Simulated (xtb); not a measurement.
**C2H4BFO (SMILES B/C=C(/O)F) at GFN2-xTB**

Wanted: a structure relaxation of C2H4BFO. 

Program for the calculation: xtb 6.7.1.

7 further runs of the same task are left out: 7 set aside as unsound or not needed.

## 1. The molecule

The species is C2H4BFO (9 atoms), meant as a singlet with charge 0. SMILES: `B/C=C(/O)F`. All atoms were displaced at random from a relaxed shape. The run starts from this shape.

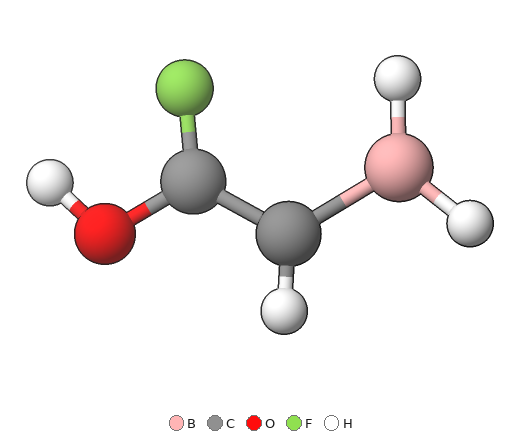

Viewed from a chosen angle; boron pink, carbon grey, oxygen red, fluorine green, hydrogen white.

## 2. A geometry optimisation at GFN2-xTB

input.xyz

```xyz
9

B      0.44182     1.39889     0.95772
C      0.65197    -0.00780     0.17932
C     -0.45963    -0.61958    -0.45813
O     -0.30330    -1.73126    -1.10145
F     -1.58873    -0.26271    -0.35033
H     -0.59400     1.78853     1.13658
H      1.47309     1.76163     1.43079
H      1.52200    -0.38263    -0.04856
H     -1.18984    -1.98476    -1.43430
```

Run with:

```console
$ xtb input.xyz --gfn2 --opt normal > run.log
```

What it wrote:

```text
* xtb version 6.7.1
[...]
          :  # basis functions                  24          :
[...]
          :  # electrons                        28          :
[...]
          :  Hamiltonian                  GFN2-xTB          :
[...]
          :  net charge                          0          :
          :  unpaired electrons                  0          :
[...]
   *** convergence criteria satisfied after 12 iterations ***
[...]
   *** GEOMETRY OPTIMIZATION CONVERGED AFTER 9 ITERATIONS ***
[...]
   *** convergence criteria satisfied after 3 iterations ***
[...]
         ::                     SUMMARY                     ::
         :::::::::::::::::::::::::::::::::::::::::::::::::::::
         :: total energy             -16.324501936849 Eh    ::
         :: gradient norm              0.000302472257 Eh/a0 ::
         :: HOMO-LUMO gap              3.702708278517 eV    ::
         ::.................................................::
         :: SCC energy               -16.469885544852 Eh    ::
         :: -> isotropic ES            0.049263629611 Eh    ::
         :: -> anisotropic ES          0.006688024905 Eh    ::
         :: -> anisotropic XC         -0.004284500577 Eh    ::
         :: -> dispersion             -0.003852873169 Eh    ::
         :: repulsion energy           0.145383608003 Eh    ::
         :: add. restraining           0.000000000000 Eh    ::
         :: total charge              -0.000000000000 e     ::
         :::::::::::::::::::::::::::::::::::::::::::::::::::::
[...]
        14        2.0000           -0.4099201             -11.1545 (HOMO)
        15                         -0.2738481              -7.4518 (LUMO)
[...]
     #   Z          covCN         q      C6AA      α(0)
     1   5 B        2.786     0.224    17.950     7.083
     2   6 C        2.812    -0.169    32.389     9.324
     3   6 C        2.622     0.310    21.751     7.628
     4   8 O        1.660    -0.359    20.074     6.048
     5   9 F        0.786    -0.225    11.497     4.005
     6   1 H        0.939    -0.086     5.104     3.532
     7   1 H        0.940    -0.090     5.233     3.576
     8   1 H        0.926     0.062     2.181     2.310
     9   1 H        0.805     0.335     0.624     1.240
[...]
     #   Z sym  total        # sym  WBO       # sym  WBO       # sym  WBO
 ---------------------------------------------------------------------------
     1   5 B    3.241 --     2 C    1.121     6 H    0.982     7 H    0.982
     2   6 C    3.939 --     3 C    1.670     1 B    1.121     8 H    0.960
                             4 O    0.107
     3   6 C    3.850 --     2 C    1.670     4 O    1.123     5 F    0.952
     4   8 O    2.196 --     3 C    1.123     9 H    0.864     2 C    0.107
     5   9 F    1.105 --     3 C    0.952
     6   1 H    0.993 --     1 B    0.982
     7   1 H    0.992 --     1 B    0.982
     8   1 H    0.996 --     2 C    0.960
     9   1 H    0.887 --     4 O    0.864
 ---------------------------------------------------------------------------
[...]
molecular dipole:
                 x           y           z       tot (Debye)
 q only:       -0.021      -0.489      -0.325
   full:       -0.211      -0.706      -0.494       2.256
molecular quadrupole (traceless):
[...]
          | TOTAL ENERGY              -16.324501936849 Eh   |
          | GRADIENT NORM               0.000302472257 Eh/α |
          | HOMO-LUMO GAP               3.702708278517 eV   |
           -------------------------------------------------
[...]
```

Standard error:

```text
normal termination of xtb
```

Run time: 0.14 s. Hardware: 1 thread of Intel Xeon at 2.50GHz (Skylake/Cascade Lake), shared host.

Steps, from the record of the run:

| step | energy from the first frame kept (eV) |
| --- | --- |
| 0 | 0.0000 |
| 1 | -1.1023 |
| 2 | -1.2320 |
| 3 | -1.2269 |
| 4 | -1.2666 |
| 5 | -1.2685 |
| 6 | -1.2696 |
| 7 | -1.2697 |
| 8 | -1.2698 |

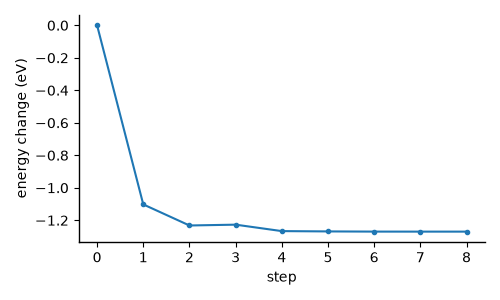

Energy along the run.

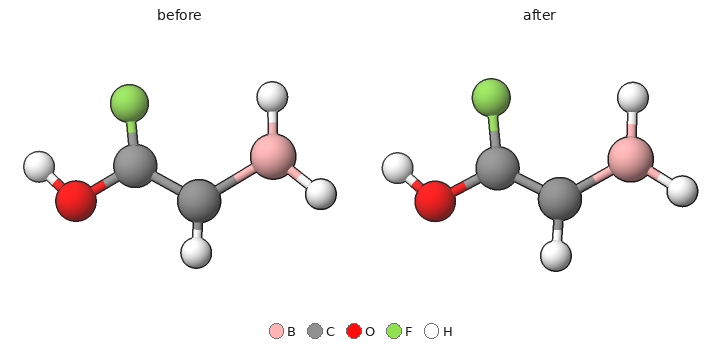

Before and after, at one scale.

After the run. Bond lengths: B1–C2 1.527 Å, C2–C3 1.338 Å, C3–O4 1.330 Å, C3–F5 1.348 Å, B1–H6 1.169 Å, B1–H7 1.168 Å, C2–H8 1.081 Å, O4–H9 0.967 Å. Angles: B1–C2–C3 124.6°, C2–C3–O4 126.0°, C2–C3–F5 122.5°, O4–C3–F5 111.6°, B1–C2–H8 122.1°, C3–C2–H8 113.3°, C2–B1–H6 120.2°, C2–B1–H7 119.3°, C3–O4–H9 111.1°, H6–B1–H7 120.5°.

## 3. Results

At GFN2-xTB:

| quantity | value |
| --- | --- |
| total energy at the end | -16.32450 Eh |
| dipole moment | 2.26 D |
| HOMO energy | -11.15 eV |
| LUMO energy | -7.45 eV |
| HOMO–LUMO gap | 3.70 eV |
| dispersion energy | -10.12 kJ/mol |
| mean polarisability (D4 model) | 44.7 bohr³ |

What this shows: At the final geometry: Bond lengths: B1–C2 1.527 Å, C2–C3 1.338 Å, C3–O4 1.330 Å, C3–F5 1.348 Å, B1–H6 1.169 Å, B1–H7 1.168 Å, C2–H8 1.081 Å, O4–H9 0.967 Å. Angles: B1–C2–C3 124.6°, C2–C3–O4 126.0°, C2–C3–F5 122.5°, O4–C3–F5 111.6°, B1–C2–H8 122.1°, C3–C2–H8 113.3°, C2–B1–H6 120.2°, C2–B1–H7 119.3°, C3–O4–H9 111.1°, H6–B1–H7 120.5°. The optimisation took 9 steps and changed the energy by -1.270 eV.
